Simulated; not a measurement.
# PbS2: how the settings move a single-point run

How sensitive is a single-point run of PbS2 to its settings? A reference run comes first, then six runs with altered input. The cell is built on a prototype (3R-MoS2 type) and needn't be the phase found in nature.

Method: reference: DFT, PBE, plane waves, PAW.

2 further runs of the same task are left out: 2 that didn't finish.

## Step 1: The starting structure

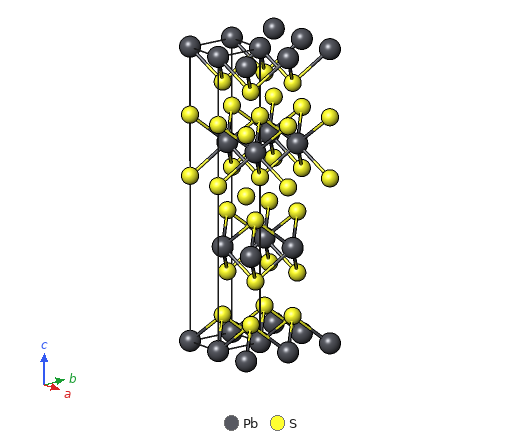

The starting structure, seen slightly off an axis (lead dark grey, sulfur yellow). 2×2×1 cells are drawn. Atoms on the faces are drawn again on the opposite ones. The cell drawn here is the conventional one.

As a file:

```cif
data_structure
_symmetry_space_group_name_H-M 'P 1'
_symmetry_Int_Tables_number 1
_cell_length_a 5.8407
_cell_length_b 5.8407
_cell_length_c 5.8407
_cell_angle_alpha 38.292
_cell_angle_beta 38.292
_cell_angle_gamma 38.292
_cell_volume 68.72
loop_
_atom_site_label
_atom_site_type_symbol
_atom_site_fract_x
_atom_site_fract_y
_atom_site_fract_z
_atom_site_occupancy
Pb1 Pb 0.99876 0.99876 0.99876 1
S1 S 0.43780 0.43780 0.43780 1
S2 S 0.23010 0.23010 0.23010 1
```

## Step 2: Reference

input.yaml reads:

```yaml
crystal:
  lattice:
    - [1.9156248489, 1.1059865221, 5.4056713763]
    - [-1.9156248489, 1.1059865221, 5.4056713763]
    - [0.0, -2.2119730443, 5.4056713763]
  atoms:
    - { symbol: Pb, position: [-0.0012367131, -0.0012367131, -0.0012367131] }
    - { symbol: S, position: [0.4378043362, 0.4378043362, 0.4378043362] }
    - { symbol: S, position: [0.2300990436, 0.2300990436, 0.2300990436] }
kpoints:
  mp_grid: { grid: [6, 6, 6] }
hamiltonian:
  xc: pbe
scf:
  occupations: { method: fermi_dirac, width: 0.02 }
  n_extra_bands: 4
output:
  forces: true
  stress: true
  eigenvalues: true
```

Run with:

```console
$ dft run input.yaml --threads 4 --pin off --max-ram 3686MiB --backend cpu --events-out ev --progress --plain --runs-dir out
```

The program printed (excerpt; [...] marks lines left out):

```text
Warning: RAYON_NUM_THREADS=4 ignored (pool sized by the plan → 4); use --threads N
[...]
scf.n_extra_bands = 4 over 13 filled bands (N_el = 26.0): the run solves 17 bands
[...]
Pseudopotentials: kind: paw
Pseudopotential: Pb, paw, valence charge 14, recommended cutoff 420 eV (normal), Pb.paw
Pseudopotential: S, paw, valence charge 6, recommended cutoff 420 eV (normal), S.paw
Functional definition: PBE
[...]
Crystal: 3 atoms, lattice volume = 68.717 Å³
Basis set: ecut = 420 eV, 1369 PW (Γ), FFT grids on a1−a3, a2−a3, a3, exchange–correlation on 54×54×80 points (8 copies of the dense FFT grid, shifted against one another)
Bands: 17, of which v1, the nominal top of the filled ones, is band 13 counted from 1 (12 counted from 0)
Symmetry: 6 space group operations
Space group: R3m (ITA 160), of the structure as read, at distance tolerance 4.1e-5 Å
k-points: 32 of 216 (time reversal used)
[...]
SCF iter   1: F=—  HF=-13709.996963 eV  |F-HF|=—  |Δ(HF+E_count)|=         —  Δρ=2.86e-3  dr2=1.17e-2  ethr=1.77e-3  ⟨swp⟩=7.4  Hψ=3231  notcnv=0
[...]
SCF iter   7: F=-13709.993627 eV  HF=-13709.993627 eV  |F-HF|=1.86e-8  |Δ(HF+E_count)|=   1.39e-7  Δρ=7.68e-6  dr2=6.76e-8  ethr=3.85e-10  ⟨swp⟩=6.0  Hψ=2663  notcnv=0
[...]
SCF converged after 7 iterations
Free energy (F): -13709.993627 eV
[...]
E sigma→0 (E₀):  -13709.991361 eV
Entropy (-TS):   -0.004533 eV (-1.511 meV/atom)
Fermi energy:    7.951812 eV
[...]
--- Forces (eV/Å), atoms counted from 1 ---
  atom   1  Pb     0.00000000    -0.00000000     0.04653286
  atom   2  S      0.00000000    -0.00000000     0.14949735
  atom   3  S      0.00000000     0.00000000    -0.19603027
[...]
--- Stress (GPa, compression-positive) ---
        2.516859       0.000000       0.000000
        0.000000       2.516859       0.000000
        0.000000       0.000000       2.255117
  P = ⅓ Tr σ = 2.4296 GPa (24.296 kbar)
--- Band table (eV; the first three rows and the last of 32) ---
  k-point 0: bands = ["-8.8170", "-8.8170", "-8.7468", "-8.7028", "-8.7028", "-6.2715", "-3.6402", "0.1615", "6.5804", "6.5804", "6.7405", "6.9184", "6.9184", "7.2995", "12.5168", "12.6252", "12.6252"]
[...]
```

It took 2 s on 4 threads of Arm Neoverse N1, shared host; peak memory 0.37 GiB.

## Step 3: A further run, with the input changed

input.yaml: that of step 2 with these lines changed.

```diff
@@ -16,2 +16,4 @@
   n_extra_bands: 4
+  convergence: { dr2_threshold: 0.0001 }
+  max_iter: 74
 output:
```

Run with:

```console
$ dft run input.yaml --threads 4 --pin off --max-ram 3686MiB --backend cpu --events-out ev --progress --plain --runs-dir out
```

The program printed (excerpt; [...] marks lines left out):

```text
Warning: scf.convergence.dr2_threshold = 1e-4 eV is looser than this run's default, which is 1e-7 eV or tighter. The error in the forces grows as the threshold's square root, so leave the key out unless less accurate forces are enough
Warning: output.stress: scf.convergence.dr2_threshold = 1e-4 eV is looser than the 3e-10 eV advised for a printed stress (1e-10 eV for each atom of the cell: 3). What an SCF threshold leaves in a stress goes as its square root, and in the free energy as the threshold itself, and one [...]
Warning: RAYON_NUM_THREADS=4 ignored (pool sized by the plan → 4); use --threads N
[...]
scf.n_extra_bands = 4 over 13 filled bands (N_el = 26.0): the run solves 17 bands
[...]
Pseudopotentials: kind: paw
Pseudopotential: Pb, paw, valence charge 14, recommended cutoff 420 eV (normal), Pb.paw
Pseudopotential: S, paw, valence charge 6, recommended cutoff 420 eV (normal), S.paw
Functional definition: PBE
[...]
Crystal: 3 atoms, lattice volume = 68.717 Å³
Basis set: ecut = 420 eV, 1369 PW (Γ), FFT grids on a1−a3, a2−a3, a3, exchange–correlation on 54×54×80 points (8 copies of the dense FFT grid, shifted against one another)
[...]
Symmetry: 6 space group operations
Space group: R3m (ITA 160), of the structure as read, at distance tolerance 4.1e-5 Å
k-points: 32 of 216 (time reversal used)
[...]
SCF iter   1: F=—  HF=-13709.996963 eV  |F-HF|=—  |Δ(HF+E_count)|=         —  Δρ=2.86e-3  dr2=1.17e-2  ethr=1.77e-3  ⟨swp⟩=7.4  Hψ=3231  notcnv=0
[...]
SCF iter   6: F=-13709.993627 eV  HF=-13709.993627 eV  |F-HF|=1.23e-8  |Δ(HF+E_count)|=   1.73e-6  Δρ=1.81e-5  dr2=4.52e-7  ethr=1.68e-8  ⟨swp⟩=3.0  Hψ=2241  notcnv=0
[...]
SCF converged after 6 iterations
Free energy (F): -13709.993627 eV
[...]
E sigma→0 (E₀):  -13709.991360 eV
Entropy (-TS):   -0.004534 eV (-1.511 meV/atom)
Fermi energy:    7.951732 eV
[...]
--- Forces (eV/Å), atoms counted from 1 ---
  atom   1  Pb     0.00000000    -0.00000000     0.04665637
  atom   2  S      0.00000000    -0.00000000     0.14945977
  atom   3  S      0.00000000     0.00000000    -0.19627691
[...]
--- Stress (GPa, compression-positive) ---
        2.517360       0.000000       0.000000
        0.000000       2.517360       0.000000
        0.000000       0.000000       2.254661
  P = ⅓ Tr σ = 2.4298 GPa (24.298 kbar)
--- Band table (eV; the first three rows and the last of 32) ---
  k-point 0: bands = ["-8.8170", "-8.8170", "-8.7468", "-8.7028", "-8.7028", "-6.2716", "-3.6403", "0.1614", "6.5803", "6.5803", "6.7405", "6.9183", "6.9183", "7.2994", "12.5168", "12.6253", "12.6253"]
[...]
```

Wall time 2.1 s (4 threads of Arm Neoverse N1, shared host); peak memory 0.38 GiB.

## Step 4: Can this result be trusted?

This run ends as converged, with warnings (force scf threshold loose, stress scf threshold loose). Its log warns: «scf.convergence.dr2_threshold = 1e-4 eV is looser than this run's default, which is 1e-7 eV or tighter. The error in the forces grows as the threshold's square root ...»

The threshold asked is loose, but the program put off the close and ended at dr2 = 4.5e-7, so little accuracy was lost here.

To undo it: delete scf.convergence.dr2_threshold (the default then holds).

Same state: the changed convergence setting leaves the energy within 0.5 meV/atom. Cost: 6 SCF cycles against 7.

## Step 5: Variant: ecutwfc 500

input.yaml: that of step 2 with these lines changed.

```diff
@@ -20 +20,3 @@
   eigenvalues: true
+basis:
+  ecutwfc: 500
```

Run with:

```console
$ dft run input.yaml --threads 4 --pin off --max-ram 3686MiB --backend cpu --events-out ev --progress --plain --runs-dir out
```

The program printed (excerpt; [...] marks lines left out):

```text
Warning: RAYON_NUM_THREADS=4 ignored (pool sized by the plan → 4); use --threads N
[...]
scf.n_extra_bands = 4 over 13 filled bands (N_el = 26.0): the run solves 17 bands
[...]
Pseudopotentials: kind: paw
Pseudopotential: Pb, paw, valence charge 14, recommended cutoff 420 eV (normal), Pb.paw
Pseudopotential: S, paw, valence charge 6, recommended cutoff 420 eV (normal), S.paw
Functional definition: PBE
[...]
Crystal: 3 atoms, lattice volume = 68.717 Å³
Basis set: ecut = 500 eV, 1753 PW (Γ), FFT grids on a1−a3, a2−a3, a3, exchange–correlation on 60×60×90 points (8 copies of the dense FFT grid, shifted against one another)
Bands: 17, of which v1, the nominal top of the filled ones, is band 13 counted from 1 (12 counted from 0)
Symmetry: 6 space group operations
Space group: R3m (ITA 160), of the structure as read, at distance tolerance 4.1e-5 Å
k-points: 32 of 216 (time reversal used)
[...]
SCF iter   7: F=-13709.994579 eV  HF=-13709.994579 eV  |F-HF|=1.03e-8  |Δ(HF+E_count)|=   1.57e-7  Δρ=8.30e-6  dr2=8.07e-8  ethr=3.85e-10  ⟨swp⟩=6.1  Hψ=2725  notcnv=0
[...]
SCF converged after 7 iterations
Free energy (F): -13709.994579 eV
[...]
E sigma→0 (E₀):  -13709.992313 eV
Entropy (-TS):   -0.004534 eV (-1.511 meV/atom)
Fermi energy:    7.951730 eV
[...]
--- Forces (eV/Å), atoms counted from 1 ---
  atom   1  Pb     0.00000000    -0.00000000     0.04649011
  atom   2  S     -0.00000000    -0.00000000     0.14931909
  atom   3  S     -0.00000000     0.00000000    -0.19580289
[...]
--- Stress (GPa, compression-positive) ---
        2.515258       0.000000       0.000000
        0.000000       2.515258       0.000000
        0.000000       0.000000       2.252904
  P = ⅓ Tr σ = 2.4278 GPa (24.278 kbar)
--- Band table (eV; the first three rows and the last of 32) ---
  k-point 0: bands = ["-8.8176", "-8.8176", "-8.7473", "-8.7033", "-8.7033", "-6.2716", "-3.6403", "0.1614", "6.5804", "6.5804", "6.7404", "6.9183", "6.9183", "7.2994", "12.5168", "12.6251", "12.6251"]
[...]
```

Wall time 2.4 s (4 threads of Arm Neoverse N1, shared host); peak memory 0.41 GiB.

Changing the cutoff leaves the energy as it was (-0.3 meV/atom).

## Step 6: Variant: occupations.method methfessel_paxton, occupations.width 0.5

input.yaml: that of step 2 with these lines changed.

```diff
@@ -14,3 +14,3 @@
 scf:
-  occupations: { method: fermi_dirac, width: 0.02 }
+  occupations: { method: methfessel_paxton, width: 0.5 }
   n_extra_bands: 4
```

Run with:

```console
$ dft run input.yaml --threads 4 --pin off --max-ram 3686MiB --backend cpu --events-out ev --progress --plain --runs-dir out
```

The program printed (excerpt; [...] marks lines left out):

```text
Warning: RAYON_NUM_THREADS=4 ignored (pool sized by the plan → 4); use --threads N
[...]
scf.n_extra_bands = 4 over 13 filled bands (N_el = 26.0): the run solves 17 bands
[...]
Pseudopotentials: kind: paw
Pseudopotential: Pb, paw, valence charge 14, recommended cutoff 420 eV (normal), Pb.paw
Pseudopotential: S, paw, valence charge 6, recommended cutoff 420 eV (normal), S.paw
Functional definition: PBE
[...]
Crystal: 3 atoms, lattice volume = 68.717 Å³
Basis set: ecut = 420 eV, 1369 PW (Γ), FFT grids on a1−a3, a2−a3, a3, exchange–correlation on 54×54×80 points (8 copies of the dense FFT grid, shifted against one another)
Bands: 17, of which v1, the nominal top of the filled ones, is band 13 counted from 1 (12 counted from 0)
Symmetry: 6 space group operations
Space group: R3m (ITA 160), of the structure as read, at distance tolerance 4.1e-5 Å
k-points: 32 of 216 (time reversal used)
[...]
Stability not checked: this state was not tested for a lower state beside it, because cold or Methfessel-Paxton smearing, or corrected tetrahedra, fill the levels in a way that the test cannot read (fill_not_monotonic; see scf.lower_state_search)
Free energy (F): -13709.994493 eV
[...]
E sigma→0 (E₀):  -13709.997822 eV
Entropy (-TS):   0.013317 eV (4.439 meV/atom)
Fermi energy:    7.907752 eV
[...]
--- Forces (eV/Å), atoms counted from 1 ---
  atom   1  Pb     0.00000000    -0.00000000     0.01563568
  atom   2  S      0.00000000    -0.00000000     0.18396198
  atom   3  S      0.00000000     0.00000000    -0.19959950
[...]
--- Stress (GPa, compression-positive) ---
        2.659263       0.000000       0.000000
        0.000000       2.659263       0.000000
       -0.000000       0.000000       2.062909
  P = ⅓ Tr σ = 2.4605 GPa (24.605 kbar)
--- Band table (eV; the first three rows and the last of 32) ---
  k-point 0: bands = ["-8.8047", "-8.8047", "-8.7343", "-8.6902", "-8.6902", "-6.2735", "-3.6432", "0.1597", "6.5801", "6.5801", "6.7355", "6.9190", "6.9190", "7.2904", "12.5169", "12.6288", "12.6288"]
[...]
```

It took 2 s on 4 threads of Arm Neoverse N1, shared host; peak memory 0.37 GiB.

Changing the smearing moves the energy by -2.2 meV/atom (σ→0 values).

## Step 7: Changing settings: mixing.ndim 1

input.yaml: that of step 2 with these lines changed.

```diff
@@ -16,2 +16,4 @@
   n_extra_bands: 4
+  mixing: { ndim: 1 }
+  max_iter: 76
 output:
```

Run with:

```console
$ dft run input.yaml --threads 4 --pin off --max-ram 3686MiB --backend cpu --events-out ev --progress --plain --runs-dir out
```

The program printed (excerpt; [...] marks lines left out):

```text
Warning: RAYON_NUM_THREADS=4 ignored (pool sized by the plan → 4); use --threads N
[...]
scf.n_extra_bands = 4 over 13 filled bands (N_el = 26.0): the run solves 17 bands
[...]
Pseudopotentials: kind: paw
Pseudopotential: Pb, paw, valence charge 14, recommended cutoff 420 eV (normal), Pb.paw
Pseudopotential: S, paw, valence charge 6, recommended cutoff 420 eV (normal), S.paw
Functional definition: PBE
[...]
Crystal: 3 atoms, lattice volume = 68.717 Å³
Basis set: ecut = 420 eV, 1369 PW (Γ), FFT grids on a1−a3, a2−a3, a3, exchange–correlation on 54×54×80 points (8 copies of the dense FFT grid, shifted against one another)
Bands: 17, of which v1, the nominal top of the filled ones, is band 13 counted from 1 (12 counted from 0)
Symmetry: 6 space group operations
Space group: R3m (ITA 160), of the structure as read, at distance tolerance 4.1e-5 Å
k-points: 32 of 216 (time reversal used)
[...]
SCF iter  24: F=-13709.993627 eV  HF=-13709.993627 eV  |F-HF|=1.05e-9  |Δ(HF+E_count)|=   2.52e-9  Δρ=2.22e-6  dr2=1.17e-8  ethr=7.06e-11  ⟨swp⟩=2.0  Hψ=1407  notcnv=0
[...]
SCF converged after 24 iterations
Free energy (F): -13709.993627 eV
[...]
E sigma→0 (E₀):  -13709.991361 eV
Entropy (-TS):   -0.004533 eV (-1.511 meV/atom)
Fermi energy:    7.951820 eV
[...]
--- Forces (eV/Å), atoms counted from 1 ---
  atom   1  Pb     0.00000000    -0.00000000     0.04659357
  atom   2  S      0.00000000    -0.00000000     0.14945025
  atom   3  S      0.00000000     0.00000000    -0.19605000
[...]
--- Stress (GPa, compression-positive) ---
        2.516913       0.000000       0.000000
        0.000000       2.516913       0.000000
        0.000000       0.000000       2.255210
  P = ⅓ Tr σ = 2.4297 GPa (24.297 kbar)
--- Band table (eV; the first three rows and the last of 32) ---
  k-point 0: bands = ["-8.8169", "-8.8169", "-8.7467", "-8.7027", "-8.7027", "-6.2715", "-3.6402", "0.1615", "6.5805", "6.5805", "6.7405", "6.9184", "6.9184", "7.2995", "12.5168", "12.6252", "12.6252"]
[...]
```

Run time: 3.3 s. Hardware: 4 threads of Arm Neoverse N1, shared host; peak memory 0.37 GiB.

With the changed mixing the energy agrees within 0.5 meV/atom. Cost: 24 SCF cycles against 7, 3.3 s against 2 s.

## Step 8: Changed: occupations.width 0.2

input.yaml: that of step 2 with these lines changed.

```diff
@@ -14,3 +14,3 @@
 scf:
-  occupations: { method: fermi_dirac, width: 0.02 }
+  occupations: { method: fermi_dirac, width: 0.2 }
   n_extra_bands: 4
```

Run with:

```console
$ dft run input.yaml --threads 4 --pin off --max-ram 3686MiB --backend cpu --events-out ev --progress --plain --runs-dir out
```

The program printed (excerpt; [...] marks lines left out):

```text
Warning: RAYON_NUM_THREADS=4 ignored (pool sized by the plan → 4); use --threads N
[...]
scf.n_extra_bands = 4 over 13 filled bands (N_el = 26.0): the run solves 17 bands
[...]
Pseudopotentials: kind: paw
Pseudopotential: Pb, paw, valence charge 14, recommended cutoff 420 eV (normal), Pb.paw
Pseudopotential: S, paw, valence charge 6, recommended cutoff 420 eV (normal), S.paw
Functional definition: PBE
[...]
Crystal: 3 atoms, lattice volume = 68.717 Å³
Basis set: ecut = 420 eV, 1369 PW (Γ), FFT grids on a1−a3, a2−a3, a3, exchange–correlation on 54×54×80 points (8 copies of the dense FFT grid, shifted against one another)
Bands: 17, of which v1, the nominal top of the filled ones, is band 13 counted from 1 (12 counted from 0)
Symmetry: 6 space group operations
Space group: R3m (ITA 160), of the structure as read, at distance tolerance 4.1e-5 Å
k-points: 32 of 216 (time reversal used)
[...]
SCF iter   7: F=-13710.116164 eV  HF=-13710.116164 eV  |F-HF|=1.66e-8  |Δ(HF+E_count)|=   1.53e-7  Δρ=5.20e-6  dr2=2.85e-8  ethr=3.85e-10  ⟨swp⟩=6.6  Hψ=2853  notcnv=0
[...]
SCF converged after 7 iterations
Free energy (F): -13710.116164 eV
[...]
E sigma→0 (E₀):  -13709.995239 eV
Entropy (-TS):   -0.241850 eV (-80.617 meV/atom)
Fermi energy:    7.904530 eV
[...]
--- Forces (eV/Å), atoms counted from 1 ---
  atom   1  Pb    -0.00000000    -0.00000000     0.03204688
  atom   2  S      0.00000000    -0.00000000     0.23389486
  atom   3  S     -0.00000000     0.00000000    -0.26594728
[...]
--- Stress (GPa, compression-positive) ---
        3.388092       0.000000       0.000000
        0.000000       3.388092       0.000000
        0.000000       0.000000       2.636423
  P = ⅓ Tr σ = 3.1375 GPa (31.375 kbar)
--- Band table (eV; the first three rows and the last of 32) ---
  k-point 0: bands = ["-8.7775", "-8.7775", "-8.7087", "-8.6650", "-8.6650", "-6.2748", "-3.6478", "0.1669", "6.5745", "6.5745", "6.7370", "6.9152", "6.9152", "7.2923", "12.5169", "12.6361", "12.6361"]
[...]
```

Wall time 2 s (4 threads of Arm Neoverse N1, shared host); peak memory 0.37 GiB.

Changing the smearing moves the energy by -1.3 meV/atom (σ→0 values), and the pressure goes from 2.4 to 3.1 GPa and the largest force goes from 0.20 to 0.27 eV/Å.

## Step 9: A run with other settings

input.yaml: that of step 2 with these lines changed.

```diff
@@ -14,3 +14,3 @@
 scf:
-  occupations: { method: fermi_dirac, width: 0.02 }
+  occupations: { method: fixed }
   n_extra_bands: 4
```

Run with:

```console
$ dft run input.yaml --threads 4 --pin off --max-ram 3686MiB --backend cpu --events-out ev --progress --plain --runs-dir out
```

The program printed (excerpt; [...] marks lines left out):

```text
Warning: RAYON_NUM_THREADS=4 ignored (pool sized by the plan → 4); use --threads N
[...]
scf.n_extra_bands = 4 over 13 filled bands (N_el = 26.0): the run solves 17 bands
[...]
Pseudopotentials: kind: paw
Pseudopotential: Pb, paw, valence charge 14, recommended cutoff 420 eV (normal), Pb.paw
Pseudopotential: S, paw, valence charge 6, recommended cutoff 420 eV (normal), S.paw
Functional definition: PBE
[...]
Crystal: 3 atoms, lattice volume = 68.717 Å³
Basis set: ecut = 420 eV, 1369 PW (Γ), FFT grids on a1−a3, a2−a3, a3, exchange–correlation on 54×54×80 points (8 copies of the dense FFT grid, shifted against one another)
Bands: 17, of which v1, the nominal top of the filled ones, is band 13 counted from 1 (12 counted from 0)
Symmetry: 6 space group operations
Space group: R3m (ITA 160), of the structure as read, at distance tolerance 4.1e-5 Å
k-points: 32 of 216 (time reversal used)
[...]
SCF iter   7: F=-13709.909082 eV  HF=-13709.909082 eV  |F-HF|=6.53e-8  |Δ(HF+E_count)|=   2.46e-6  Δρ=9.13e-6  dr2=4.00e-8  ethr=3.85e-10  ⟨swp⟩=5.8  Hψ=3381  notcnv=0
[...]
SCF converged after 7 iterations
Free energy (F): -13709.909082 eV
[...]
E sigma→0 (E₀):  -13709.909082 eV
Fermi energy:    8.439342 eV
[...]
--- Forces (eV/Å), atoms counted from 1 ---
  atom   1  Pb    -0.00000000    -0.00000000     0.05867429
  atom   2  S      0.00000000     0.00000000    -0.01225997
  atom   3  S     -0.00000000     0.00000000    -0.04639355
[...]
--- Stress (GPa, compression-positive) ---
        2.489294       0.000000      -0.000000
        0.000000       2.489294       0.000000
        0.000000       0.000000       2.406288
  P = ⅓ Tr σ = 2.4616 GPa (24.616 kbar)
--- Band table (eV; the first three rows and the last of 32) ---
  k-point 0: bands = ["-8.8507", "-8.8507", "-8.7827", "-8.7375", "-8.7375", "-6.2563", "-3.6157", "0.1662", "6.5960", "6.5960", "6.7562", "6.9336", "6.9336", "7.3271", "12.5257", "12.6186", "12.6186"]
[...]
```

Run time: 2.5 s. Hardware: 4 threads of Arm Neoverse N1, shared host; peak memory 0.38 GiB.

## Step 10: Checking the result

This run ends as converged, with warnings (band overlap at count, metallic iterate). Convergence says nothing about whether the input makes sense.

The suspect setting: scf.occupations.method is fixed; scf.occupations.width is missing. What could go wrong: fixed occupations where they can't hold. The run converged, but that does not make its result sound.

The way back: set scf.occupations.method to fermi_dirac and scf.occupations.width to 0.02.

Changing the smearing moves the energy by +27.4 meV/atom (σ→0 values), and the largest force goes from 0.20 to 0.06 eV/Å.

## Step 11: All runs together

| run | ending | energy change | pressure (GPa) | gap (eV) | force (eV/Å) | cycles | time |
| --- | --- | --- | --- | --- | --- | --- | --- |
| reference | converged | 0 | 2.4 | 0.00 | 0.20 | 7 | 2 s |
| 1: dr2_threshold 0.0001 | converged | 0.0 meV/atom | 2.4 | 0.00 | 0.20 | 6 | 2.1 s |
| 2: ecutwfc 500 | converged | -0.3 meV/atom | 2.4 | 0.00 | 0.20 | 7 | 2.4 s |
| 3: occupations.method methfessel_paxton, occupations.width 0.5 | converged | -2.2 meV/atom (σ→0) | 2.5 | 0.00 | 0.20 | 7 | 2 s |
| 4: mixing.ndim 1 | converged | 0.0 meV/atom | 2.4 | 0.00 | 0.20 | 24 | 3.3 s |
| 5: occupations.width 0.2 | converged | -1.3 meV/atom (σ→0) | 3.1 | 0.00 | 0.27 | 7 | 2 s |
| 6: occupations.method fixed, width left out | converged | +27.4 meV/atom (σ→0) | 2.5 | 0.00 | 0.06 | 7 | 2.5 s |

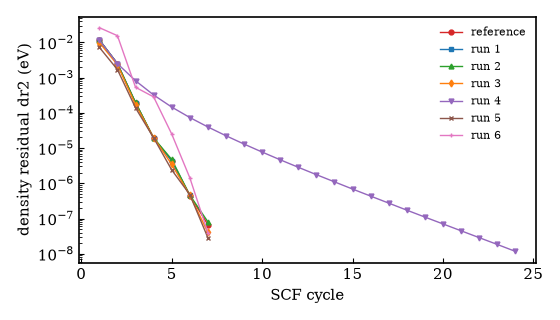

Residual by cycle in the longest SCF loop of each run; runs are numbered as in the table.

What this shows: Run 6 forced a fixed filling on bands that overlap, as the log warns, so it is not on the ground state. Semilocal functionals close small gaps, so the missing gap need not be the real solid's.
